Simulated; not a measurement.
Es⁺: atomic calculation

- system: the Es⁺ ion in the configuration [Rn] 5f11 7s1.
- method: scalar-relativistic Kohn-Sham, r2SCAN, spin-unpolarised, spherical densities, finite nucleus (the in-house radial solver)

### The input
```
Z 99
configuration [Rn] 5f11 7s1
relativity scalar-relativistic
functional r2scan,r2scan
spin unpolarised
nucleus finite rms 5.8505 fm
c 137.035999084
```

Energies in input and log are in hartree, lengths in bohr (the nuclear radius in fm).

Hardware: 1 CPU thread, shared host.

### Output
```
1s      1   2.0000       -5113.40911317
2s      1   2.0000        -985.67281241
2p      1   6.0000        -795.93476074
3s      1   2.0000        -255.35831254
3p      1   6.0000        -203.41930199
3d      1  10.0000        -163.22396190
4s      1   2.0000         -68.24180714
4p      1   6.0000         -51.28099742
4d      1  10.0000         -35.88933671
4f      1  14.0000         -20.24885642
5s      1   2.0000         -15.81522866
5p      1   6.0000         -10.42758229
5d      1  10.0000          -5.17703829
5f      1  11.0000          -0.41554498
6s      1   2.0000          -2.42797736
6p      1   6.0000          -1.18218225
7s      1   1.0000          -0.33973279
Etot -33798.29224553099
Ekin 41075.4442154226
Encl -86761.95661672919
Eh 12428.278747370008
Exc -540.0585915944012
err 1.139279864677885e-07
it 14
```

### Orbitals

| orbital | occupation | energy (eV) | ⟨r⟩ (bohr) | outer maximum (bohr) |
| --- | --- | --- | --- | --- |
| 1s | 2 | −139143.0 | 0.01220 | 0.00706 |
| 2s | 2 | −26821.5 | 0.05114 | 0.0430 |
| 2p | 6 | −21658.5 | 0.04873 | 0.0376 |
| 3s | 2 | −6948.7 | 0.1321 | 0.122 |
| 3p | 6 | −5535.3 | 0.1381 | 0.127 |
| 3d | 10 | −4441.6 | 0.1263 | 0.104 |
| 4s | 2 | −1857.0 | 0.2840 | 0.271 |
| 4p | 6 | −1395.4 | 0.3089 | 0.293 |
| 4d | 10 | −976.599 | 0.3195 | 0.296 |
| 4f | 14 | −550.999 | 0.3101 | 0.254 |
| 5s | 2 | −430.354 | 0.5799 | 0.554 |
| 5p | 6 | −283.749 | 0.6560 | 0.619 |
| 5d | 10 | −140.874 | 0.7585 | 0.690 |
| 6s | 2 | −66.069 | 1.283 | 1.17 |
| 6p | 6 | −32.169 | 1.625 | 1.42 |
| 5f | 11 | −11.308 | 1.149 | 0.845 |
| 7s | 1 | −9.245 | 3.605 | 3.14 |

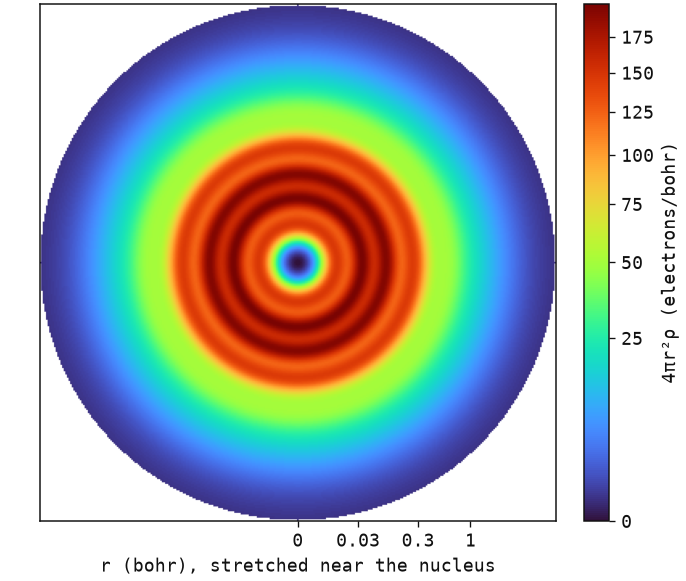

Figure 1. The radial density 4πr²ρ as a disc about the nucleus, with the radius drawn as r to the power 0.3. There are 4 maxima, at r = 0.00736, 0.0379, 0.107 and 0.261 bohr, parted by minima at 0.0154, 0.0669 and 0.186 bohr, inside which lie 1.8, 10.7 and 30.2 electrons. The configuration has 7 principal shells, so not every shell has a maximum of its own.

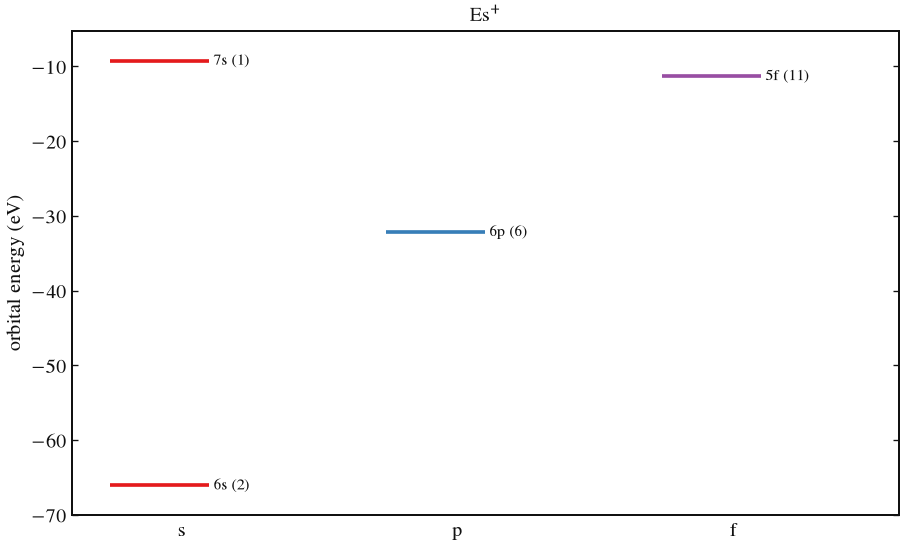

Figure 2. The outer levels are drawn by angular momentum (occupations in brackets). The highest occupied level is 7s at −9.24 eV. From the top down the occupied levels run 7s (−9.24 eV), 5f (−11.3 eV), 6p (−32.2 eV), 6s (−66.1 eV).

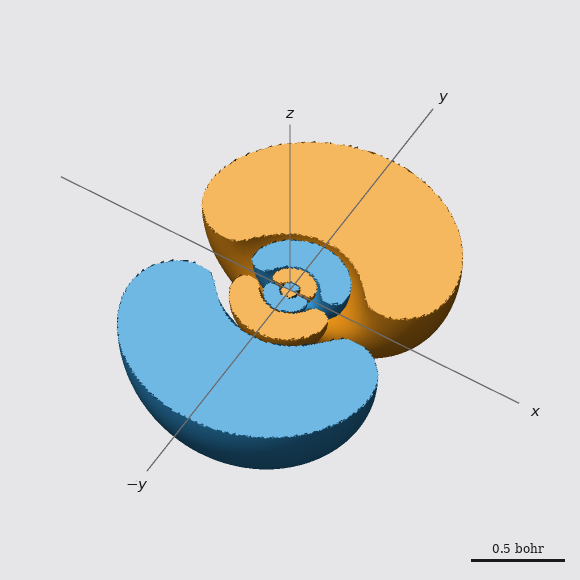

Figure 3. The 5p(y) orbital. The surface of constant |ψ| that holds about 90 % of the electron is drawn, orange where ψ is positive and blue where it is negative, with the half in front of the xy plane cut away and the cut face painted. The radial function comes from the spherical calculation and is multiplied by a real spherical harmonic; the overall sign is chosen so that the largest lobe of P(r) is positive; at the scalar-relativistic level it is the large component. It has the nodal plane xz and 3 radial nodes, at r = 0.0541, 0.154 and 0.362 bohr. The outermost maximum of P² lies at 0.619 bohr, ⟨r⟩ = 0.656 bohr, 90 % of the charge lies within 0.931 bohr, and the eigenvalue is −283.7 eV, with 6 electrons in the shell.

### Summary

- outcome: converged
- total energy: −33798.2922 hartree
- kinetic energy: 41075.4442 hartree
- electron–nucleus energy: −86761.9566 hartree
- Hartree energy: 12428.2787 hartree
- exchange–correlation energy: −540.058592 hartree
- radius at density 0.001 e/bohr³: 4.41 bohr
- SCF iterations: 14

Run time: the run behind this needed 0.17 s of wall time on one thread (processor not recorded).
